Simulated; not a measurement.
## The 1T-TaS2 bilayer (AA) between two gates

Wanted: Fermi level and gate voltage of the 1T-TaS2 bilayer (AA) as it is charged.

Program: an electronic-structure code. Level of theory: plane-wave DFT, PBEsol-D3(BJ), built-in PAW, in the first sound run; inputs show where later runs differ. Results are calculated unless marked as measured.

## Step 1: Set-up

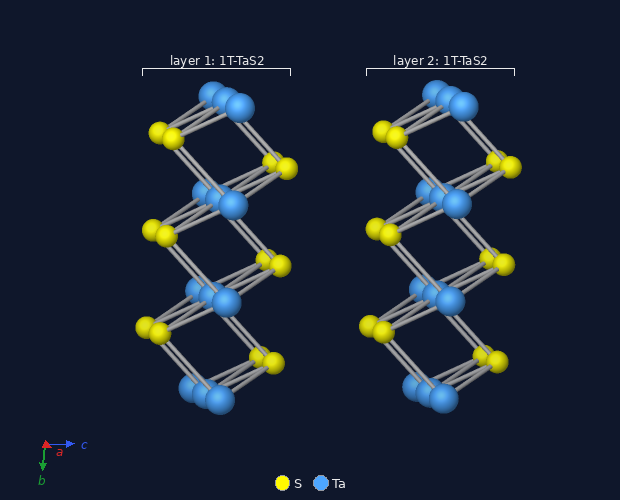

Start, viewed from the side, with the c axis across the page; sulfur yellow, tantalum blue. 2×3×1 cells are drawn. Some periodic images of atoms are drawn too.

The cell holds 6 atoms: 4 S and 2 Ta. Cell: a = 3.340 Å, b = 3.340 Å, c = 50.976 Å, α = 90.0°, β = 90.0°, γ = 120.0°. Regions: layer 1: 1T-TaS2, 3 atoms (2 S and 1 Ta); layer 2: 1T-TaS2, 3 atoms (2 S and 1 Ta). Vacuum lies along c.

## Step 2: Relaxing the slab

The starting cell is a guess, so the in-plane lattice and the atoms are relaxed first, with the slab cut off from its images along the normal.

File input.yaml:

```yaml
crystal:
  lattice:
    - [3.34, 0.0, 0.0]
    - [-1.67, 2.8925248486, 0.0]
    - [0.0, 0.0, 50.9759204895]
  atoms:
    - { symbol: S, position: [0.6666666667, 0.3333333333, 0.4021506586] }
    - { symbol: Ta, position: [0.0, 0.0, 0.4363625004], spin: 1.0 }
    - { symbol: S, position: [0.3333333333, 0.6666666667, 0.4705743421] }
    - { symbol: S, position: [0.6666666667, 0.3333333333, 0.5294256579] }
    - { symbol: Ta, position: [0.0, 0.0, 0.5636374996], spin: 1.0 }
    - { symbol: S, position: [0.3333333333, 0.6666666667, 0.5978493414] }
  periodic: [true, true, false]
magnetization:
  spin_polarized: true
kpoints:
  mp_grid: { grid: [12, 12, 1] }
hamiltonian:
  xc: pbesol
  dispersion: d3bj
scf:
  occupations: { method: fermi_dirac, width: 0.05 }
  convergence: { dr2_threshold: 1.0e-09 }
relax:
  f_tol: 0.004
  max_steps: 90
  cell: {}
output:
  write_potential: true
  write_density: true
  volumetric_format: npy
```

The run is started by

```
dft run input.yaml --threads 4 --pin off --max-ram 12288MiB --backend cpu --events-out ev --progress --plain --runs-dir out
```

Numbers of over 12 decimals in the logs are rounded to 6 here.

What it wrote:

```text
Warning: relax.cell: scf.convergence.dr2_threshold = 1e-9 eV is looser than the 1.50361845934e-10 eV advised for a relaxation that steers and ends on the stress (1e-10 eV for each atom of the cell: 6, times the square of relax.cell.stress_2d_tol = 0.05 N/m over 20.0 Å (the atoms' height at the walk's start and 5 Å past either face), 2.503e-2 GPa, over a crystal's default 0.05). What an SCF threshold leaves in a stress goes as its square root, and in the free energy as the threshold itself, and one threshold admits the most on a small cell: [figures from the program's tests cut] Set scf.convergence.dr2_threshold to 1.50361845934e-10 eV or tighter. [rest of the remark cut]
Engine: dft, aarch64-unknown-linux-gnu
Pseudopotentials: kind: paw
Pseudopotential: S, paw, valence charge 6, recommended cutoff 420 eV (normal), S.paw
Pseudopotential: Ta, paw, valence charge 13, recommended cutoff 420 eV (normal), Ta.paw
Functional definition: PBEsol
  exchange = pbesol_x
  correlation = pbesol_c
Crystal: 6 atoms, lattice volume = 492.480 Å³
Basis set: ecut = 420 eV, 9747 PW (Γ), exchange–correlation on 48×48×720 points (8 copies of the dense FFT grid, shifted against one another)
Bands: 32, of which v1, the nominal top of the filled ones, is band 25 counted from 1 (24 counted from 0)
Symmetry: 12 space group operations
Space group: P-3m1 (ITA 164), of the structure as read, at distance tolerance 7.9e-5 Å
Magnetic group: BNS 164.85 (UNI 1315), of the structure as read, at distance tolerance 7.9e-5 Å
k-points: 19 of 144
Non-local potential: S, projectors of the file, l = 0: 2, l = 1: 2, l = 2: 2
Non-local potential: Ta, projectors of the file, l = 0: 3, l = 1: 2, l = 2: 2, l = 3: 1
PAW form: soft (Blöchl's): semilocal exchange-correlation on the pseudo side does not see the compensation charge
PAW frozen core: S, regenerated for the run's functional, and the local potential with it (the file was generated under x = pbe(κ = 0.804, μ = 0.219515), c = pbe(β = 0.066725))
PAW frozen core: Ta, regenerated for the run's functional, and the local potential with it (the file was generated under x = pbe(κ = 0.804, μ = 0.219515), c = pbe(β = 0.066725))
PAW one-centre angular grid: S, 110 points (default); XC on 64 Gauss nodes
PAW one-centre angular grid: Ta, 590 points (default); XC on 64 Gauss nodes
Initial density: superposition of atomic densities (neutral atoms: chi_scale 0, normalization atom)
Starting moments: Σ|m| = 2 μB on 2 of 6 sites
Initial wavefunctions: pseudopotential atomic-orbital guess
Functional: x = pbesol(κ = 0.804, μ = 0.123457), c = pbesol(β = 0.046)
SCF iter   1: F=—  HF=-23160.262575 eV  |F-HF|=—  |Δ(HF+E_count)|=         —  Δρ=1.37e-2 (↑1.37e-2 ↓9.94e-3)  dr2=3.61e0  dr2_m=9.70e-2  M=0.846 μB ∫|m|=1.110 μB  β_m=0.30  ethr=3.10e-3  ⟨swp⟩=11.8  Hψ=8476  notcnv=0
Mixer restart at iter 1: flushing history
preconditioner: auto → LDOS  [metal: Δε(μ)=0.033 eV  Ē_g=7.992 eV  σ=0.050 eV  W_gap=0.16  n_scr=30 (ndim 8)  ℏωp=9.8 eV  f_vac=0.727  D(μ)=2.60/eV (n_scr^D=14)]
spin=Collinear: LDOS preconditioning applied to the charge; magnetization (m = ρ↑ − ρ↓) channel mixes plain (no charge-response kernel on spin).
SCF iter   2: F=—  HF=-23159.600772 eV  |F-HF|=—  |Δ(HF+E_count)|=   6.62e-1  Δρ=9.18e-3 (↑9.18e-3 ↓6.31e-3)  dr2=1.31e0  dr2_m=5.77e-2  M=0.727 μB ∫|m|=1.003 μB  β_m=0.50  ethr=3.10e-3  ⟨swp⟩=2.9  Hψ=2280  notcnv=0  defer=41
SCF iter   3: F=—  HF=-23159.414840 eV  |F-HF|=—  |Δ(HF+E_count)|=   1.86e-1  Δρ=2.75e-3 (↑2.75e-3 ↓2.34e-3)  dr2=3.49e-2  dr2_m=1.27e-2  M=0.458 μB ∫|m|=0.698 μB  β_m=0.66  ethr=2.63e-3  ⟨swp⟩=4.3  Hψ=3017  notcnv=0  defer=41
SCF iter   4: F=—  HF=-23159.490417 eV  |F-HF|=—  |Δ(HF+E_count)|=         —  Δρ=1.95e-3 (↑1.95e-3 ↓1.49e-3)  dr2=4.08e-3  dr2_m=1.31e-2  M=0.132 μB ∫|m|=0.267 μB  β_m=0.66  ethr=6.98e-5  ⟨swp⟩=3.2  Hψ=2946  notcnv=0  defer=41
SCF iter   5: F=—  HF=-23159.492659 eV  |F-HF|=—  |Δ(HF+E_count)|=   2.24e-3  Δρ=8.56e-4 (↑7.62e-4 ↓8.56e-4)  dr2=2.33e-4  dr2_m=2.90e-3  M=0.069 μB ∫|m|=0.151 μB  β_m=0.83  ethr=8.15e-6  ⟨swp⟩=3.1  Hψ=2654  notcnv=0  defer=41
SCF iter   6: F=—  HF=-23159.494303 eV  |F-HF|=—  |Δ(HF+E_count)|=   1.64e-3  Δρ=2.12e-4 (↑2.12e-4 ↓1.79e-4)  dr2=9.35e-5  dr2_m=1.61e-4  M=0.017 μB ∫|m|=0.039 μB  β_m=0.82  ethr=4.66e-7  ⟨swp⟩=4.6  Hψ=3495  notcnv=0  defer=41
SCF iter   7: F=—  HF=-23159.494422 eV  |F-HF|=—  |Δ(HF+E_count)|=   1.20e-4  Δρ=4.80e-5 (↑4.80e-5 ↓4.02e-5)  dr2=2.40e-6  dr2_m=8.32e-6  M=0.003 μB ∫|m|=0.010 μB  β_m=0.91  ethr=1.87e-7  ⟨swp⟩=3.3  Hψ=2791  notcnv=0  defer=40
SCF iter   8: F=—  HF=-23159.494436 eV  |F-HF|=—  |Δ(HF+E_count)|=   1.35e-5  Δρ=8.30e-6 (↑7.97e-6 ↓8.30e-6)  dr2=1.30e-6  dr2_m=1.30e-7  M=-0.000 μB ∫|m|=0.000 μB  β_m=0.78  ethr=4.80e-9  ⟨swp⟩=4.4  Hψ=3580  notcnv=0  defer=40
SCF iter   9: F=—  HF=-23159.494436 eV  |F-HF|=—  |Δ(HF+E_count)|=   3.84e-8  Δρ=3.49e-6 (↑3.17e-6 ↓3.49e-6)  dr2=2.36e-8  dr2_m=4.39e-8  M=-0.000 μB ∫|m|=0.000 μB  β_m=0.84  ethr=2.61e-9  ⟨swp⟩=3.3  Hψ=2587  notcnv=0  defer=40
SCF iter  10: F=—  HF=-23159.494436 eV  |F-HF|=—  |Δ(HF+E_count)|=   1.10e-7  Δρ=6.83e-7 (↑6.83e-7 ↓4.95e-7)  dr2=3.79e-9  dr2_m=8.99e-10  M=-0.000 μB ∫|m|=0.000 μB  β_m=0.86  ethr=4.72e-11  ⟨swp⟩=3.4  Hψ=2987  notcnv=0  defer=40
SCF iter  11: F=—  HF=-23159.494436 eV  |F-HF|=—  |Δ(HF+E_count)|=   4.78e-9  Δρ=1.64e-7 (↑1.46e-7 ↓1.64e-7)  dr2=1.78e-10  dr2_m=7.54e-11  M=-0.000 μB ∫|m|=0.000 μB  β_m=0.85  ethr=7.59e-12  ⟨swp⟩=3.1  Hψ=2610  notcnv=0  defer=40
SCF iter  12: F=-23159.494436 eV  HF=-23159.494436 eV  |F-HF|=4.87e-10  |Δ(HF+E_count)|=   1.70e-9  Δρ=4.33e-8 (↑3.86e-8 ↓4.33e-8)  dr2=2.47e-11  dr2_m=4.67e-12  M=-0.000 μB ∫|m|=0.000 μB  ethr=1.00e-12  ⟨swp⟩=8.2  Hψ=9305  notcnv=0
WARN: the starting moments were not kept: the SCF closed with an absolute magnetisation of 5.0e-6 μB, where they sum to 2 μB in size (2 sites). That is at most 0.1 of that sum. Measured as dr2_m measures the in/out step, that magnetisation stands 1.3e-12 eV from none, at or under the dr2_threshold of 1.0e-9 eV: it is no larger than a step whose dr2_m would equal this threshold. The system may hold no moment; this SCF [...]
SCF 1 converged in 12 iterations: F = -23159.494436 eV  dr2 = 2.47e-11
  greatest PAW one-centre occupation: 1.000 electrons in one spin orbital (limit 2), on the Ta atom at site 4 (counted from 0), in its partial waves of l = 0
[...]
relax step   5: F+E_penalty+E_count = -23160.95654920 eV  Δ(F+E_penalty+E_count) = +1.102e-2 eV  max|allowed force component| = 1.309e-1 eV/Å  Δτ_max = 0.1625 Å  P = +0.897 N/m  Ω = 476.239 Å³  energy of the carried Pulay correction = +4.940e-4 eV  fix = [c, alpha, beta]  (11 SCF iters, rejected (line search))
[...]
relax step   6: F+E_penalty+E_count = -23160.97459141 eV  Δ(F+E_penalty+E_count) = -7.020e-3 eV  max|allowed force component| = 1.882e-2 eV/Å  Δτ_max = 0.0618 Å  P = -0.201 N/m  Ω = 477.928 Å³  energy of the carried Pulay correction = +4.419e-4 eV  fix = [c, alpha, beta]  reactions: c -0.000 N/m  (10 SCF iters, accepted)
[...]
relax step   7: F+E_penalty+E_count = -23160.97481752 eV  Δ(F+E_penalty+E_count) = -2.261e-4 eV  max|allowed force component| = 1.671e-2 eV/Å  Δτ_max = 0.0124 Å  P = -0.016 N/m  Ω = 477.142 Å³  energy of the carried Pulay correction = +4.661e-4 eV  fix = [c, alpha, beta]  reactions: c -0.000 N/m  (7 SCF iters, accepted)
[...]
relax step   8: F+E_penalty+E_count = -23160.97484661 eV  Δ(F+E_penalty+E_count) = -2.908e-5 eV  max|allowed force component| = 7.229e-4 eV/Å  Δτ_max = 0.0031 Å  P = -0.000 N/m  Ω = 477.230 Å³  energy of the carried Pulay correction = +4.634e-4 eV  fix = [c, alpha, beta]  reactions: c -0.000 N/m  (6 SCF iters, accepted)
Initial wavefunctions: pseudopotential atomic-orbital guess (no wavefunctions were taken with the density)
iter 1 solved again at ethr=8.75e-8 eV; its pass at ethr=3.10e-3 eV (dr2=4.38e-5 eV) is discarded
SCF iter   1: F=—  HF=-23160.974486 eV  |F-HF|=—  |Δ(HF+E_count)|=         —  Δρ=7.52e-6 (↑7.52e-6 ↓7.52e-6)  dr2=1.16e-7  dr2_m=6.08e-12  M=-0.000 μB ∫|m|=0.000 μB  β_m=0.65  ethr=8.75e-8  ⟨swp⟩=6.5  Hψ=16254  notcnv=0
preconditioner: auto → LDOS  [metal: Δε(μ)=0.057 eV  Ē_g=8.391 eV  σ=0.050 eV  W_gap=0.27  n_scr=26 (ndim 8)  ℏωp=9.9 eV  f_vac=0.756  D(μ)=2.83/eV (n_scr^D=16)]
spin=Collinear: LDOS preconditioning applied to the charge; magnetization (m = ρ↑ − ρ↓) channel mixes plain (no charge-response kernel on spin).
SCF iter   2: F=—  HF=-23160.974370 eV  |F-HF|=—  |Δ(HF+E_count)|=   1.16e-4  Δρ=2.61e-6 (↑2.61e-6 ↓2.61e-6)  dr2=1.61e-8  dr2_m=1.67e-12  M=-0.000 μB ∫|m|=0.000 μB  β_m=0.62  ethr=2.32e-10  ⟨swp⟩=4.2  Hψ=3659  notcnv=0
SCF iter   3: F=—  HF=-23160.974370 eV  |F-HF|=—  |Δ(HF+E_count)|=   2.03e-8  Δρ=3.49e-7 (↑3.49e-7 ↓3.49e-7)  dr2=1.48e-9  dr2_m=2.53e-13  M=-0.000 μB ∫|m|=0.000 μB  β_m=0.57  ethr=3.23e-11  ⟨swp⟩=3.6  Hψ=2812  notcnv=0
SCF iter   4: F=-23160.974370 eV  HF=-23160.974370 eV  |F-HF|=1.51e-9  |Δ(HF+E_count)|=   3.91e-9  Δρ=1.02e-7 (↑1.01e-7 ↓1.02e-7)  dr2=1.05e-10  dr2_m=8.25e-14  M=-0.000 μB ∫|m|=0.000 μB  ethr=2.00e-12  ⟨swp⟩=13.8  Hψ=10914  notcnv=0
the starting moments were not kept: the SCF closed with an absolute magnetisation of 7.5e-7 μB, where they sum to 2 μB in size (2 sites). That is at most 0.1 of that sum. Measured as dr2_m measures the in/out step, that magnetisation stands 3.3e-14 eV from none, at or under the dr2_threshold of 1.0e-9 eV: it is no larger than a step whose dr2_m would equal this threshold.
SCF 9 converged in 4 iterations: F = -23160.974370 eV  dr2 = 1.05e-10
relax step   9: F+E_penalty+E_count = -23160.97436973 eV  Δ(F+E_penalty+E_count) = +4.769e-4 eV  max|allowed force component| = 6.980e-4 eV/Å  Δτ_max = 0.0000 Å  P = -0.002 N/m  Ω = 477.230 Å³  fix = [c, alpha, beta]  reactions: c -0.000 N/m  stress off target by 2.27e-3 N/m on what of the cell is left free  SCF on the basis re-selected at this cell (its energy is not comparable with the rows above)  (4 SCF iters)
basis re-selected at this cell: Δ(F+E_penalty+E_count) = +4.769e-4 eV, ΔP = -0.002 N/m vs the last step (what re-selecting the basis moved, of the pressure what is left beyond the Pulay correction that the steps carried, after the strain that the cell walked since its last selection, with what the two solves' SCF thresholds leave and, on support functions, any second-order correction that the steps lacked; it is no m [...]
WARN: The output density's exchange-correlation potential varies sharply where the density is thin. Do not read a vacuum level from v_tot or v_xc, or from such a field of the output density. On a cell that repeats whose density bears no net charge and no dipole along the vacuum's axis use v_es (v_loc + v_h of the components); under efield.dipole_correction with no amplitude use v_es + v_field, which holds any externa [...]
SCF converged after 4 iterations
Magnetization: -0.0000 μB (25.0000 up, 25.0000 down)
Absolute magnetization: 0.0000 μB (∫|ρ↑−ρ↓|, with the PAW one-centre terms)
Spin contamination: 0.0000 ħ² per cell (⟨S²⟩ above its minimum at these occupations)
Per-site moments (μB) at R_I (Å): [(-8.918849078097384e-9, 1.011352), (-1.40749225707271e-7, 1.008561), (6.50294994827071e-8, 1.008561), (6.502949948327796e-8, 1.008561), (-1.4074922569700942e-7, 1.008561), (-8.918849067607126e-9, 1.011352)]
Free energy (F): -23160.974370 eV
Harris-Foulkes:  -23160.974370 eV  (|F-HF|=1.51e-9)
Internal energy: -23160.950948 eV  (E = F + TS)
E sigma→0 (E₀):  -23160.962659 eV
Entropy (-TS):   -0.023422 eV (-3.904 meV/atom)
Fermi energy:    -5.179133 eV
--- Per-component energies (eV) ---
  E_band       = -1157.681836
  E_kinetic    = 1163.983713
  E_local      = -225554.657195  (includes V_loc(G=0)·N_el)
  E_nonlocal   = 149.124093
  E_hartree    = 112047.632942
  E_xc         = -820.980737
  E_vxc        = -760.333712  (∫ρ·V_xc dr)
  E_paw        = -18882.197673  (= ΣΔE_a)
  E_vpaw       = -251.065925  (= ΣTr[D̂ρ^β])
  E_aug_tail   = 0.000296  (compensation charges beyond the density's cutoff)
  E_ewald      = 108737.389669
  E_disp       = -1.921146  (pairwise vdW)
  E_core_change = 0.675090  (= ΣΔE_core)
  E_smearing   = -0.023422  (= −TS)
  E_closure    = -0.000000  (closes the sum)
  Σ components = -23160.974370   (vs F -23160.974370, Δ=0.00e0)
--- Forces (eV/Å), atoms counted from 1 ---
  atom   1  S     -0.00000000    -0.00000000    -0.00069799
  atom   2  Ta    -0.00000000    -0.00000000     0.00045898
  atom   3  S      0.00000000     0.00000000    -0.00062643
  atom   4  S     -0.00000000     0.00000000     0.00062643
  atom   5  Ta     0.00000000     0.00000000    -0.00045898
  atom   6  S      0.00000000     0.00000000     0.00069799
  max |Σ_I F_I| component: 1.08e-19 eV/Å
--- 2D stress c σ (N/m, compression-positive) ---
       -0.002272      -0.000000       0.000000
        0.000000      -0.002272       0.000000
        0.000000       0.000000      -0.000000
  P = ½ c Tr σ = -0.0023 N/m
--- Band table (eV; the first three rows and the last of 38) ---
  k-point 0 ↑: bands = [... 21 lower, -5.7769, -5.6051, -5.6051, -5.0609, -4.9485, -4.9485, -4.9168, -4.9168, ... 3 higher]
  k-point 1 ↑: bands = [... 21 lower, -6.4831, -6.2397, -6.0670, -5.0880, -4.8560, -4.5197, -4.4658, -4.4301, ... 3 higher]
  k-point 2 ↑: bands = [... 21 lower, -6.8042, -6.7391, -6.6193, -5.3569, -5.1306, -4.1163, -3.8544, -3.7895, ... 3 higher]
  k-point 18 ↓: bands = [... 21 lower, -8.6991, -8.6991, -8.4114, -3.7470, -3.7470, -3.4848, -3.4431, -3.1849, ... 3 higher]
  the weakly bound empty levels are not read free of the cell's end (no_gap_told)
--- Relaxed structure (8 steps of the walk, 7 accepted, 1 SCFs on fresh bases) ---
  F+E_penalty+E_count = -23160.97436973 eV   max|allowed force component| = 6.980e-4 eV/Å   (the final SCF, on the basis selected at the relaxed cell)
  cell:  # Å, volume = 477.2302 Å³
    - [3.287881, 0.0, 0]
    - [-1.643941, 2.847389, 0]
    - [0, 0, 50.9759204895]
  atoms:
    - { symbol: S, position: [0.666667, 0.333333, 0.414684] }
    - { symbol: Ta, position: [0, 0, 0.445123] }
    - { symbol: S, position: [0.333333, 0.666667, 0.475353] }
    - { symbol: S, position: [0.666667, 0.333333, 0.524647] }
    - { symbol: Ta, position: [0, 0, 0.554877] }
    - { symbol: S, position: [0.333333, 0.666667, 0.585316] }
```

It took 1.9 min on 4 threads of Arm Neoverse V1, shared host; peak memory 1.2 GiB.

Step by step:

```csv
step,energy less that of the first step (eV),largest force component (eV/Å),volume (Å³)
1,0.0000,2.7613,492.48
2,-1.3072,0.3433,483.01
3,-1.4055,0.1285,475.95
4,-1.4731,0.1102,476.32
5,-1.4621,0.1309,476.24
6,-1.4802,0.0188,477.93
7,-1.4804,0.0167,477.14
8,-1.4804,0.0007,477.23
9*,-1.4799,0.0007,477.23
```

Relaxation steps marked * repeat the geometry before them on a plane-wave basis chosen anew for their cell, so energy and pressure can jump there. Relaxation step 5 was tried and not accepted.

Forces are held to the 12 operations that the run works with; a distortion that breaks them can't arise in this run.

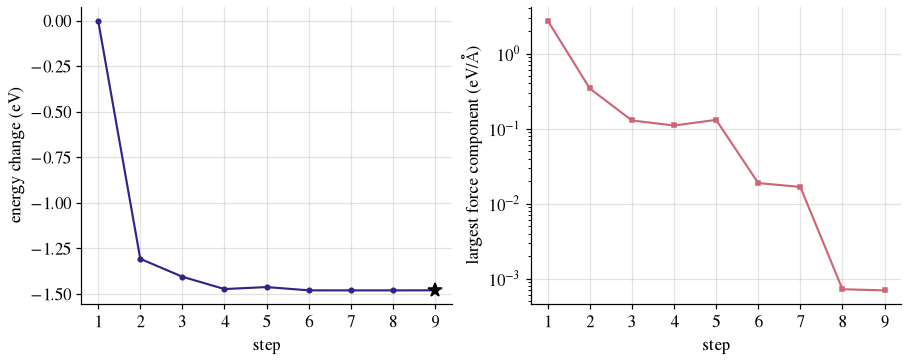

Energy and largest force along the relaxation. Stars mark steps on a basis chosen anew.

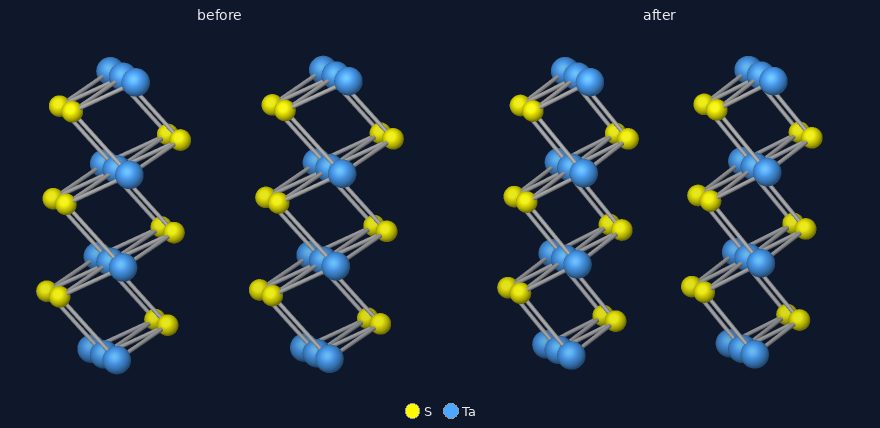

Before and after, at one scale.

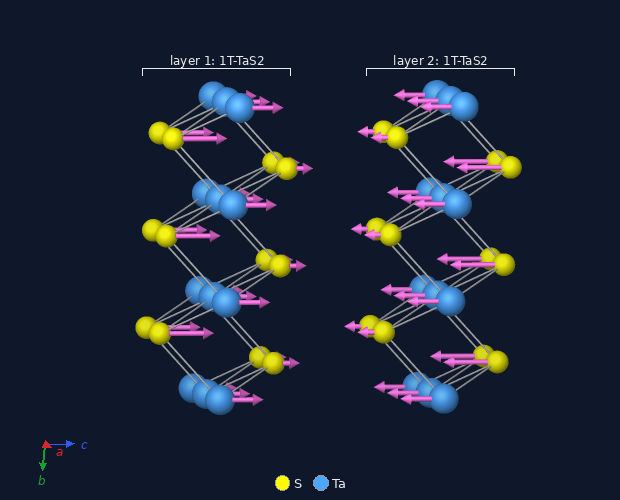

Displacements in the relaxation, exaggerated, measured against the changing cell; the longest in the cell stands for 0.64 Å. 2×3×1 cells are drawn. Some periodic images of atoms are drawn too.

```csv
cell as run,before,after,change
a (Å),3.340,3.288,-1.6 %
b (Å),3.340,3.288,-1.6 %
```

The atoms that moved most (Å, along periodic axes as changes of fractional coordinates times the final cell, across vacuum about the mean position):

```csv
atom,dx,dy,dz,length
S6,0.000,0.000,-0.639,0.639
S1,0.000,0.000,0.639,0.639
Ta2,0.000,0.000,0.447,0.447
Ta5,0.000,0.000,-0.447,0.447
S4,0.000,0.000,-0.244,0.244
S3,0.000,0.000,0.244,0.244
```

The relaxed structure:

```cif
data_structure
_symmetry_space_group_name_H-M 'P 1'
_symmetry_Int_Tables_number 1
_cell_length_a 3.2879
_cell_length_b 3.2879
_cell_length_c 50.9759
_cell_angle_alpha 90.000
_cell_angle_beta 90.000
_cell_angle_gamma 120.000
_cell_volume 477.23
loop_
_atom_site_label
_atom_site_type_symbol
_atom_site_fract_x
_atom_site_fract_y
_atom_site_fract_z
_atom_site_occupancy
S1 S 0.66667 0.33333 0.41468 1
Ta2 Ta 0.00000 0.00000 0.44512 1
S3 S 0.33333 0.66667 0.47535 1
S4 S 0.66667 0.33333 0.52465 1
Ta5 Ta 0.00000 0.00000 0.55488 1
S6 S 0.33333 0.66667 0.58532 1
```

This step gave:

- energy at zero smearing: -23160.9627 eV

The lattice constant a goes from 3.340 to 3.288 Å.

[end of part 1 of 3]

[Logs are printed without paths, hosts, clocks, repeated set-up lines and the standing remarks that a program may print on its own settings, such as how far it seeks lower states.]

[Hosts, paths, dates, database ids (printed as entryN), source tags and the programs' standing remarks are cut or masked in the printed files.]

[Maps of the electrostatic potential energy from the program leave out the sawtooth potential of an applied field or a dipole correction, so their vacuum need not be flat; planar profiles and work functions include it.]
